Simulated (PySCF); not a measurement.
**C₆H₁₁O₂ (doublet): density, localisation and related maps**

```xyz
19

C     0.6100    1.6531    0.5716
C     0.3652    0.4846   -0.2743
O     0.9585   -0.7021    0.2143
C     2.3518   -0.7433    0.0407
C    -1.1836    0.1863   -0.3962
C    -1.8015   -0.0950    0.9645
C    -1.2907   -0.9896   -1.3256
O    -1.2301   -0.9166   -2.5228
H     0.3593    2.6317    0.2128
H     0.8743    1.5224    1.6026
H     0.7087    0.6784   -1.3087
H     2.6818   -1.7035    0.4321
H     2.8500    0.0667    0.5849
H     2.6183   -0.6703   -1.0212
H    -1.6359    1.0629   -0.8681
H    -2.8404   -0.3966    0.8486
H    -1.2537   -0.8926    1.4589
H    -1.7640    0.7945    1.5884
H    -1.3877   -1.9619   -0.8101
```

Geometry: GFN2-xTB.

All numbers below come from UKS B3LYP, pcH-1 on C H O, non-relativistic, mean-field spin-orbit, GIAO in PySCF 2.14.0, density-fitted response routines.

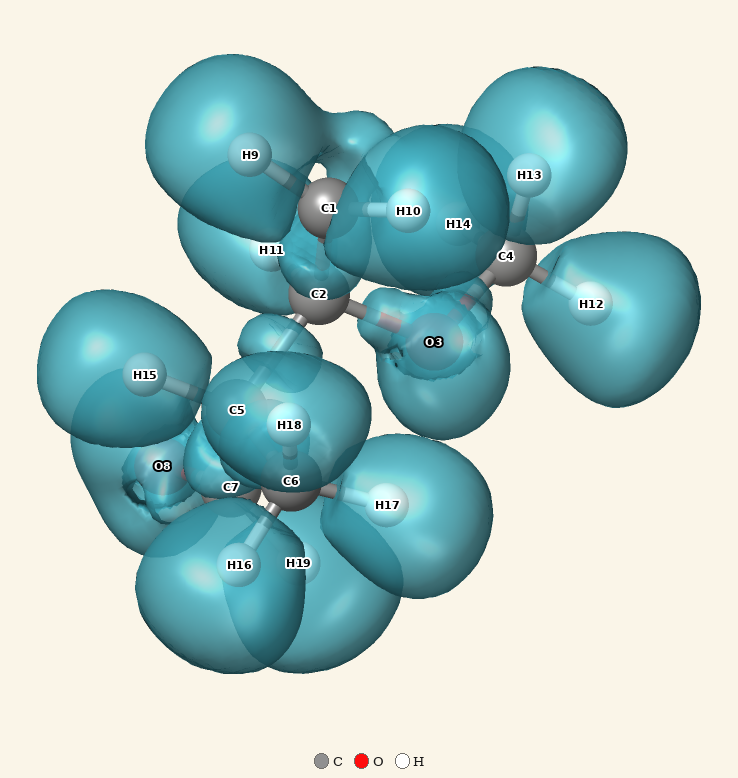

Figure 1. Isosurface of the electron localisation function at 0.75 (cyan), seen at an oblique angle. Only the valence region is drawn (cores and ρ < 0.01 e/Å³ removed).

### What do the ELF domains correspond to?

The surface consists of three regions between bonded C–C atoms (shared pairs), nine regions around hydrogen nuclei, two regions on O in which the atom's valence shell and bonds are merged and one joined region spread over several atoms (C, H), in which their bonds and any lone pairs are merged. Along the contacts the grid gives the following. C–O (1.20 Å): the ELF peaks at about 0.90 between the atoms (a short, multiple covalent bond). C–C (1.46 Å): the ELF peaks at about 0.95 between the atoms, as expected for localised, covalent bonding.

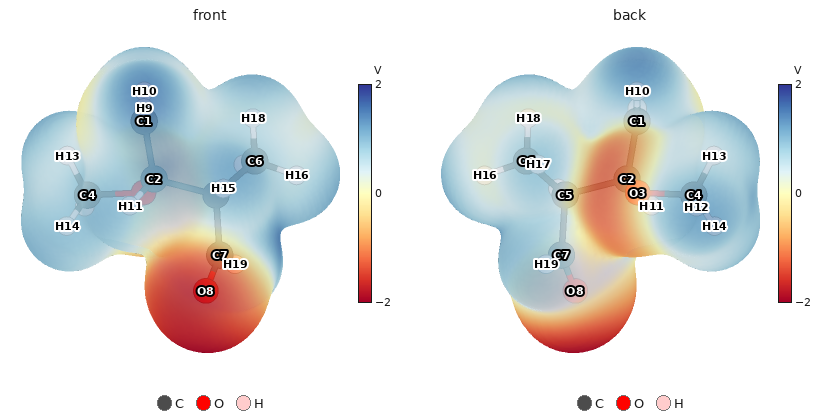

Figure 2. The molecular electrostatic potential painted on the density surface at 0.004 e/bohr³, seen from the front and from behind; the colour scale runs from red (negative) to blue (positive).

### Describe the electrostatic potential map.

The most negative region (about −1.9 V) lies over O8, the most positive (about +1.4 V) over C7, H9 and H10. O8 is a likely acceptor of a hydrogen bond.

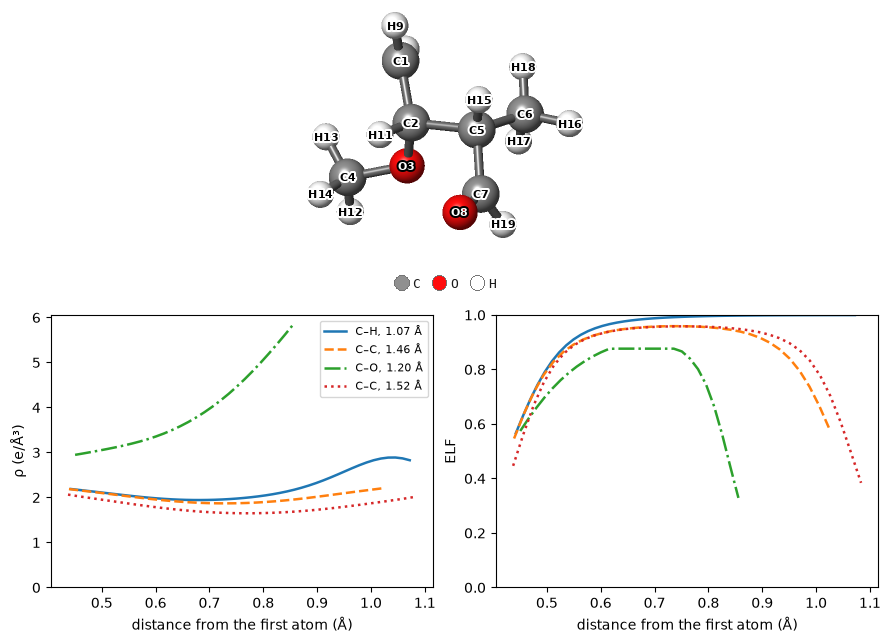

Figure 3. Total electron density and electron localisation function along straight lines between neighbouring atoms. The curves leave out the atomic cores. The structure is drawn too.

### What kind of bonding do the profiles show?

C–H (1.07 Å): the density is about 2.1 e/Å³ at the midpoint; the ELF climbs to about 1 towards the hydrogen, as it does in any bond to H: an ordinary covalent bond to hydrogen.
C–C (1.46 Å): the density is about 1.9 e/Å³ at the midpoint; the ELF peaks at about 0.95 between the atoms, as expected for a shared electron pair.
C–O (1.20 Å): ρ is about 3.4 e/Å³ halfway; the ELF peaks at about 0.90 between the atoms; a short, multiple covalent bond.
C–C (1.52 Å): ρ at the midpoint is about 1.6 e/Å³; the ELF peaks at about 0.95 between the atoms (a covalent bond).

Timing: the PySCF run behind this (19 atoms in its input) took 99 s on one thread of Arm Neoverse V1, with a peak memory of 0.97 GiB. The host was shared with other jobs.
